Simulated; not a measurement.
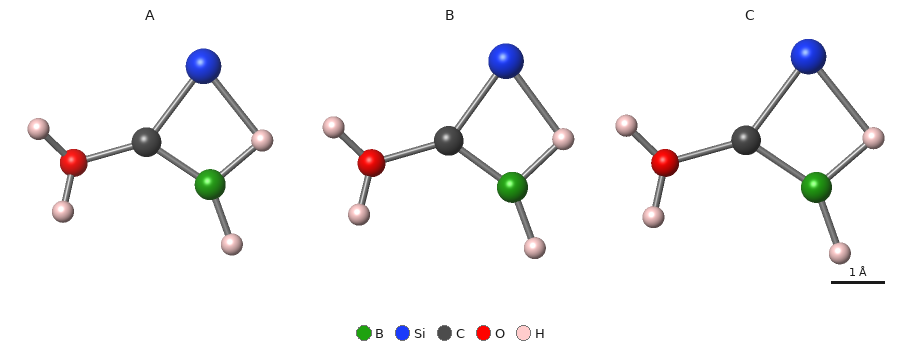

3 geometries from one relaxation of CH4BOSi (charge +1), in shuffled order. Style: ball-and-stick. Shown face on.



The calculation used RKS PBE-D4/def2-SVP. (force threshold 0.03 eV/Å; at most 250 steps)

### Order the frames from highest to lowest energy.

C, B, A. They are steps 0, 1, 7, at +32.8 kcal/mol, +6.06 kcal/mol relative to the last. After 7 geometry steps the energy has fallen by 32.8 kcal/mol. The largest force component goes from 2.3 to 0.014 eV/Å. The largest move after the best rigid fit is that of an H atom, 0.26 Å. Largest moves by element: H 0.26 Å, O 0.24 Å, Si 0.21 Å, B 0.13 Å, C 0.06 Å. Near-neighbour distances that change, for instance: H–Si 1.979 → 1.797 Å, C–Si 1.982 → 1.801 Å, B–C 1.608 → 1.452 Å, C–O 1.593 → 1.438 Å. Among the angles between lasting bonds that change: H–O–H 121.4° → 111.8°, C–O–H 120.5° → 116.7°, C–O–H 117.9° → 115.7°. The run took 12 s on 2 threads of Intel Xeon Platinum 8259CL @ 2.50GHz, on a shared host.
